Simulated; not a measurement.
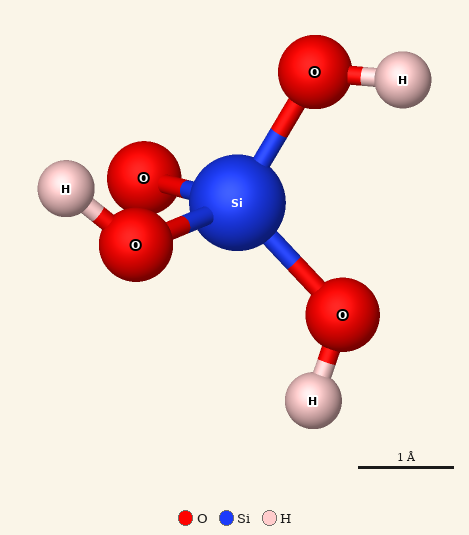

Figure 1. The input geometry (ball-and-stick view, seen at a tilt). Bond lengths as drawn: H–O 0.96 Å and O–Si 1.62 to 1.66 Å.

**Geometry relaxation, with input and output: SiH3O4**

System: SiH3O4, multiplicity 2.
Method: wB97X-V/def2-SVP, UKS.

The geometry comes from this level: PBE0-D4/def2-TZVP. Figures and captions count atoms from 1; the log counts them from 0 in places.

### What the program printed
```
The last accepted step is kept in runs//last_step.txt (removed where the run ends without a failure and the disk answers)
Functional definition: wB97X-V
  name "wB97X-V"
  parameter omega = 0.3/bohr
  parameter cx = 0.167
  parameter cx1 = 0.603
  parameter cx2 = 1.194
  parameter css0 = 0.556
  parameter css1 = -0.257
  parameter cos0 = 1.219
  parameter cos1 = -1.850
  parameter b = 6.0
  parameter c = 0.01
  exchange = spin_sum(e_x_unif_sr(omega)*poly(b97_u_x, 1 - cx, cx1, cx2)) + cx*exact_x_sr(omega) + exact_x_lr(omega)
  correlation = spin_sum(e_c_pw_same_spin*poly(b97_u_same, css0, css1))
      + integral(e_c_pw_opposite_spin*poly(b97_u_opposite, cos0, cos1)) + vv10(b, c)
888 factors; integrals over basis functions are off by at most 4.0e-4 eV
270 factors; integrals over basis functions are off by at most 5.0e-7 eV
mean field evaluation 1: about -16096.7430 eV, gradient 4.5e1 eV
mean field evaluation 2: about -16098.5073 eV, gradient 4.1e1 eV
mean field evaluation 4: about -16104.0377 eV, gradient 1.5e0 eV
mean field evaluation 8: about -16104.0680 eV, gradient 1.5e-1 eV
mean field evaluation 16: about -16104.0697 eV, gradient 3.0e-2 eV
mean field evaluation 32: about -16104.0704 eV, gradient 9.6e-6 eV
mean field -16104.07041302 eV, -591.8136719475 hartree, gradient 9.6e-6 eV, S^2 0.752559; 2 other end points of the search recorded, 0 dependent functions left out
the calculation of the forces begins
reference -16104.07041166 eV, -591.8136718975 hartree; 25, 24 occupied and 64, 65 virtual orbitals, 888 factors
relax step   1: F+E_penalty+E_count = -16104.07041302 eV  Δ(F+E_penalty+E_count) = +0.000e0 eV  max|allowed force component| = 6.191e-1 eV/Å  Δτ_max = 0.0000 Å  (80 SCF iters, accepted)
these checks for a lower state are left out or cut short: starts, cluster_reference, orbital_swaps, neighbouring_geometries, increment
888 factors; integrals over basis functions are off by at most 4.0e-4 eV
270 factors; integrals over basis functions are off by at most 5.0e-7 eV
mean field -16104.09358976 eV, -591.8145236769 hartree, gradient 7.6e-7 eV, S^2 0.752559; 0 other end points of the search recorded, 0 dependent functions left out
[... from here on the field's lines of each further geometry are left out, up to the last ...]
relax step   2: F+E_penalty+E_count = -16104.09358976 eV  Δ(F+E_penalty+E_count) = -2.318e-2 eV  max|allowed force component| = 3.435e-1 eV/Å  Δτ_max = 0.0123 Å  (92 SCF iters, accepted)
relax step   3: F+E_penalty+E_count = -16104.10173014 eV  Δ(F+E_penalty+E_count) = -8.140e-3 eV  max|allowed force component| = 4.886e-2 eV/Å  Δτ_max = 0.0147 Å  (97 SCF iters, accepted)
relax step   4: F+E_penalty+E_count = -16104.10163912 eV  Δ(F+E_penalty+E_count) = +9.102e-5 eV  max|allowed force component| = 5.297e-2 eV/Å  Δτ_max = 0.0193 Å  (97 SCF iters, rejected (line search))
relax step   5: F+E_penalty+E_count = -16104.10218707 eV  Δ(F+E_penalty+E_count) = -4.569e-4 eV  max|allowed force component| = 1.430e-2 eV/Å  Δτ_max = 0.0094 Å  (99 SCF iters, accepted)
relax step   6: F+E_penalty+E_count = -16104.10234034 eV  Δ(F+E_penalty+E_count) = -1.533e-4 eV  max|allowed force component| = 5.471e-2 eV/Å  Δτ_max = 0.0410 Å  (59 SCF iters, accepted)
relax step   7: F+E_penalty+E_count = -16104.10068349 eV  Δ(F+E_penalty+E_count) = +1.657e-3 eV  max|allowed force component| = 1.486e-1 eV/Å  Δτ_max = 0.0310 Å  (56 SCF iters, rejected (line search))
relax step   8: F+E_penalty+E_count = -16104.10258641 eV  Δ(F+E_penalty+E_count) = -2.461e-4 eV  max|allowed force component| = 1.728e-2 eV/Å  Δτ_max = 0.0102 Å  (55 SCF iters, accepted)
relax step   9: F+E_penalty+E_count = -16104.10259195 eV  Δ(F+E_penalty+E_count) = -5.545e-6 eV  max|allowed force component| = 1.781e-2 eV/Å  Δτ_max = 0.0054 Å  (53 SCF iters, accepted)
the calculation of the forces begins
reference -16104.10260960 eV, -591.8148551501 hartree; 25, 24 occupied and 64, 65 virtual orbitals, 888 factors
relax step  10: F+E_penalty+E_count = -16104.10261096 eV  Δ(F+E_penalty+E_count) = -1.901e-5 eV  max|allowed force component| = 4.439e-3 eV/Å  Δτ_max = 0.0047 Å  (52 SCF iters, accepted)
888 factors; integrals over basis functions are off by at most 4.0e-4 eV
270 factors; integrals over basis functions are off by at most 5.0e-7 eV
mean field evaluation 128: about -16098.3527 eV, gradient 4.2e1 eV
mean field evaluation 160: about -16104.0318 eV, gradient 4.2e-1 eV
```

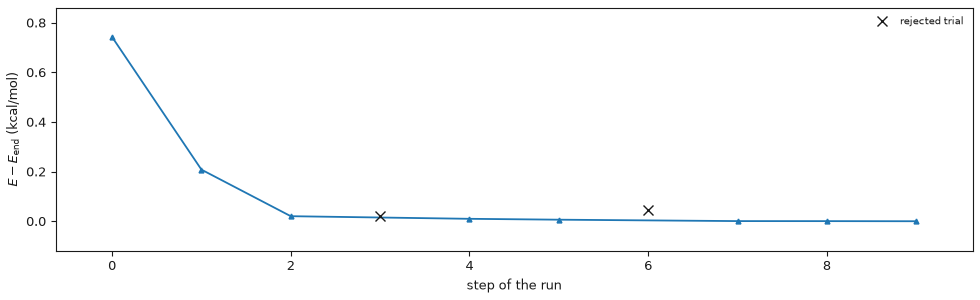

Figure 2. Progress of the relaxation, step by step (the first geometry is step 0 here and step 1 in the log).

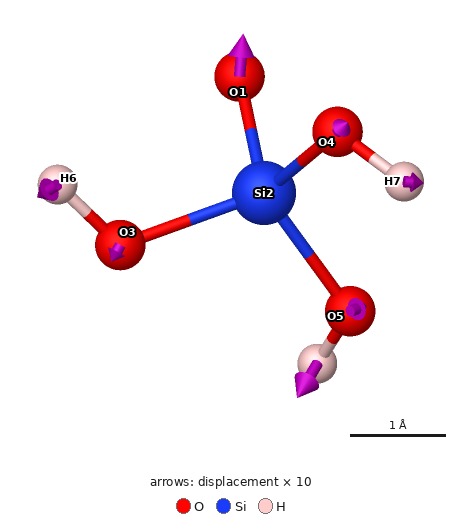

Figure 3. The starting structure with the displacements as pink arrows, magnified 10 times (ball-and-stick view, seen at a tilt). The two geometries are laid on each other by the best rigid fit. H8 moves most after the best rigid fit: 0.050 Å. Largest moves by element: H 0.050 Å, O 0.046 Å, Si 0.008 Å. Among the contacts that change: O1–Si2 1.656 → 1.682 Å, Si2–O4 1.622 → 1.641 Å, Si2–O3 1.631 → 1.648 Å, O3–H6 0.959 → 0.964 Å. After 9 geometry steps the energy has fallen by 0.74 kcal/mol. Largest force component: 0.62 eV/Å at the start, 0.0044 eV/Å at the end. The line search rejected the trial steps at points 3, 6 (counted from 0) and went back. (Atoms are counted from 1 in the order of the input.)

```
mean field -16104.10261096 eV, -591.8148552001 hartree, gradient 1.3e-5 eV, S^2 0.752528; 3 other end points of the search recorded, 0 dependent functions left out
the calculation of the forces begins
reference -16104.10260960 eV, -591.8148551501 hartree; 25, 24 occupied and 64, 65 virtual orbitals, 888 factors
Total energy: -16104.10260960 eV, -591.8148551501 hartree
Atom 0 at    -1.444622     0.282815     1.203464 Å, force    -0.000389     0.000180    -0.001836 eV/Å
Atom 1 at    -0.200034     0.064961     0.093191 Å, force    -0.000696     0.000613     0.004439 eV/Å
Atom 2 at     1.133344    -0.079054     1.051508 Å, force     0.000919    -0.000929    -0.002204 eV/Å
Atom 3 at    -0.251828     1.357580    -0.915725 Å, force    -0.000794    -0.000064    -0.000035 eV/Å
Atom 4 at    -0.292159    -1.275355    -0.852250 Å, force     0.000430    -0.000195    -0.000446 eV/Å
Atom 5 at     1.278236     0.609812     1.709951 Å, force     0.000099     0.000469     0.000392 eV/Å
Atom 6 at    -0.107377     1.167224    -1.849476 Å, force     0.000595     0.000646    -0.000581 eV/Å
Atom 7 at    -0.115662    -2.127884    -0.440663 Å, force    -0.000165    -0.000720     0.000272 eV/Å
Dipole moment:     0.310039    -0.143558    -0.084438 e Å
```

### Trajectory as extended XYZ (Å, eV, eV/Å), 10 frames, from step=1 to step=10
```
8
Properties=species:S:1:pos:R:3:forces:R:3 step=1 energy=-16104.07041
O    -1.4176    0.2478    1.1930   -0.6191   0.0835   0.5244
Si   -0.1958    0.0587    0.0910    0.1105  -0.0136  -0.0895
O     1.1171   -0.0673    1.0498    0.5198  -0.2016   0.2441
O    -0.2499    1.3391   -0.9027   -0.0577   0.6119  -0.2012
O    -0.2663   -1.2635   -0.8497   -0.0822  -0.3697  -0.4818
H     1.2714    0.6330    1.6867    0.0583   0.1655   0.1715
H    -0.0940    1.1731   -1.8338    0.0382  -0.0331  -0.2482
H    -0.1650   -2.1208   -0.4343    0.0321  -0.2429   0.0807
8
Properties=species:S:1:pos:R:3:forces:R:3 step=2 energy=-16104.09359
O    -1.4280    0.2496    1.1993   -0.3435   0.0455   0.2728
Si   -0.1964    0.0592    0.0916    0.0986  -0.0178  -0.0535
O     1.1237   -0.0666    1.0556    0.2826  -0.0616   0.1541
O    -0.2507    1.3461   -0.9081   -0.0221   0.3150  -0.1566
O    -0.2686   -1.2710   -0.8531   -0.0448  -0.2440  -0.2188
H     1.2795    0.6355    1.6954    0.0061   0.0379   0.0362
H    -0.0947    1.1795   -1.8428    0.0097  -0.0237  -0.0536
H    -0.1649   -2.1322   -0.4378    0.0134  -0.0512   0.0194
8
Properties=species:S:1:pos:R:3:forces:R:3 step=3 energy=-16104.10173
O    -1.4413    0.2519    1.2051   -0.0337   0.0042   0.0008
Si   -0.1964    0.0598    0.0925    0.0374  -0.0123   0.0108
O     1.1316   -0.0661    1.0603    0.0288  -0.0160  -0.0107
O    -0.2509    1.3531   -0.9133   -0.0075   0.0489   0.0066
O    -0.2715   -1.2782   -0.8563   -0.0190  -0.0109  -0.0207
H     1.2867    0.6366    1.7012   -0.0167   0.0069  -0.0042
H    -0.0953    1.1831   -1.8487    0.0020  -0.0288   0.0048
H    -0.1632   -2.1401   -0.4409    0.0086   0.0081   0.0126
8
Properties=species:S:1:pos:R:3:forces:R:3 step=4 energy=-16104.10164 accepted=F
O    -1.4489    0.2430    1.1980   -0.0293   0.0154   0.0244
Si   -0.1959    0.0612    0.0930    0.0459   0.0114   0.0530
O     1.1332   -0.0629    1.0595    0.0088  -0.0335  -0.0031
O    -0.2425    1.3613   -0.9070   -0.0172  -0.0359  -0.0030
O    -0.2734   -1.2748   -0.8589    0.0027   0.0060  -0.0258
H     1.2923    0.6421    1.6970   -0.0191   0.0058  -0.0081
H    -0.0977    1.1664   -1.8394    0.0030   0.0230  -0.0416
H    -0.1672   -2.1364   -0.4422    0.0052   0.0078   0.0042
8
Properties=species:S:1:pos:R:3:forces:R:3 step=5 energy=-16104.10219
O    -1.4462    0.2501    1.2021    0.0010   0.0061  -0.0089
Si   -0.1953    0.0606    0.0938    0.0008   0.0064   0.0092
O     1.1338   -0.0667    1.0596    0.0136  -0.0138  -0.0039
O    -0.2478    1.3566   -0.9108   -0.0028   0.0007  -0.0057
O    -0.2729   -1.2758   -0.8577   -0.0075  -0.0049  -0.0101
H     1.2880    0.6374    1.6994   -0.0098   0.0051   0.0003
H    -0.0973    1.1746   -1.8454   -0.0021  -0.0037   0.0143
H    -0.1625   -2.1368   -0.4410    0.0068   0.0040   0.0048
8
Properties=species:S:1:pos:R:3:forces:R:3 step=6 energy=-16104.10234
O    -1.4456    0.2805    1.2028   -0.0104  -0.0048   0.0083
Si   -0.2007    0.0611    0.0938    0.0363   0.0187  -0.0036
O     1.1346   -0.0783    1.0509   -0.0174  -0.0050  -0.0005
O    -0.2500    1.3570   -0.9114   -0.0131  -0.0112   0.0054
O    -0.2908   -1.2800   -0.8494   -0.0224   0.0547  -0.0512
H     1.2763    0.6185    1.7015    0.0124   0.0031   0.0132
H    -0.1024    1.1759   -1.8461    0.0021  -0.0097  -0.0074
H    -0.1216   -2.1346   -0.4421    0.0126  -0.0459   0.0358
8
Properties=species:S:1:pos:R:3:forces:R:3 step=7 energy=-16104.10068 accepted=F
O    -1.4444    0.2744    1.2047    0.0196   0.0263   0.0158
Si   -0.1976    0.0679    0.0941   -0.1486  -0.0949  -0.0512
O     1.1360   -0.0805    1.0510    0.0093   0.0524  -0.0282
O    -0.2794    1.3546   -0.9209    0.0720   0.0200   0.0800
O    -0.2943   -1.2740   -0.8497    0.0374  -0.0138   0.0015
H     1.2822    0.6127    1.7044    0.0148   0.0030   0.0172
H    -0.0805    1.1726   -1.8457   -0.0065  -0.0108  -0.0321
H    -0.1222   -2.1276   -0.4379    0.0021   0.0176  -0.0028
8
Properties=species:S:1:pos:R:3:forces:R:3 step=8 energy=-16104.10259
O    -1.4433    0.2818    1.2042   -0.0010   0.0024  -0.0038
Si   -0.1999    0.0648    0.0924   -0.0069  -0.0081   0.0173
O     1.1334   -0.0799    1.0509    0.0013   0.0097   0.0000
O    -0.2524    1.3580   -0.9154    0.0000  -0.0005   0.0019
O    -0.2926   -1.2761   -0.8520    0.0015  -0.0041  -0.0053
H     1.2762    0.6108    1.7081    0.0050  -0.0046   0.0005
H    -0.1055    1.1690   -1.8489    0.0012   0.0006  -0.0081
H    -0.1161   -2.1283   -0.4393   -0.0011   0.0047  -0.0024
8
Properties=species:S:1:pos:R:3:forces:R:3 step=9 energy=-16104.10259
O    -1.4474    0.2846    1.2034   -0.0024   0.0018   0.0051
Si   -0.2025    0.0652    0.0942    0.0178  -0.0023  -0.0155
O     1.1324   -0.0802    1.0506   -0.0084   0.0042   0.0003
O    -0.2544    1.3575   -0.9158   -0.0003  -0.0058   0.0053
O    -0.2945   -1.2756   -0.8509   -0.0003  -0.0016   0.0040
H     1.2811    0.6087    1.7082   -0.0032  -0.0022  -0.0035
H    -0.1038    1.1674   -1.8487   -0.0015  -0.0002   0.0048
H    -0.1110   -2.1276   -0.4410   -0.0017   0.0060  -0.0005
8
Properties=species:S:1:pos:R:3:forces:R:3 step=10 energy=-16104.10261
O    -1.4446    0.2828    1.2035   -0.0004   0.0002  -0.0018
Si   -0.2000    0.0650    0.0932   -0.0007   0.0006   0.0044
O     1.1333   -0.0791    1.0515    0.0009  -0.0009  -0.0022
O    -0.2518    1.3576   -0.9157   -0.0008  -0.0001   0.0000
O    -0.2922   -1.2754   -0.8522    0.0004  -0.0002  -0.0004
H     1.2782    0.6098    1.7100    0.0001   0.0005   0.0004
H    -0.1074    1.1672   -1.8495    0.0006   0.0006  -0.0006
H    -0.1157   -2.1279   -0.4407   -0.0002  -0.0007   0.0003
```

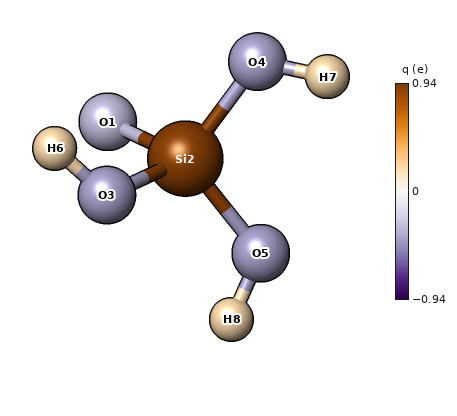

Figure 4. Mulliken charges, as the colour of each atom (ball-and-stick view, seen at a tilt; atoms are numbered from 1 in the order of the input). By element: O −0.41 to −0.30, Si +0.89 and H +0.20 e.

This output came from the following input.

### The input
```yaml
crystal:
  periodic: [false, false, false]
  atoms:
    - symbol: O
      position_ang: [-1.417600, 0.247800, 1.193000]
    - symbol: Si
      position_ang: [-0.195800, 0.058700, 0.091000]
    - symbol: O
      position_ang: [1.117100, -0.067300, 1.049800]
    - symbol: O
      position_ang: [-0.249900, 1.339100, -0.902700]
    - symbol: O
      position_ang: [-0.266300, -1.263500, -0.849700]
    - symbol: H
      position_ang: [1.271400, 0.633000, 1.686700]
    - symbol: H
      position_ang: [-0.094000, 1.173100, -1.833800]
    - symbol: H
      position_ang: [-0.165000, -2.120800, -0.434300]
basis:
  gaussian:
    orbitals: def2-SVP
hamiltonian:
  xc: {name: wB97X-V}
relax: {}
magnetization:
  spin_polarized: true
  initial_magnetization: 1
```

Run as:
```bash
dft run job.yaml --threads 1 --pin off --max-ram 3480MiB --events-out events.jsonl --progress --plain --runs-dir runs
```

### Key numbers

```csv
quantity,value
outcome,converged
total energy,−591.814855 hartree
basis functions,89
largest force,0.005 eV/Å
⟨S²⟩,0.753
SCF solution under orbital rotations,stable
dipole moment,1.69 D
hardware,"1 thread of Arm Neoverse V2, 24 GiB of memory available, shared host"
wall time,3.8 min
peak memory,0.4 GiB
```
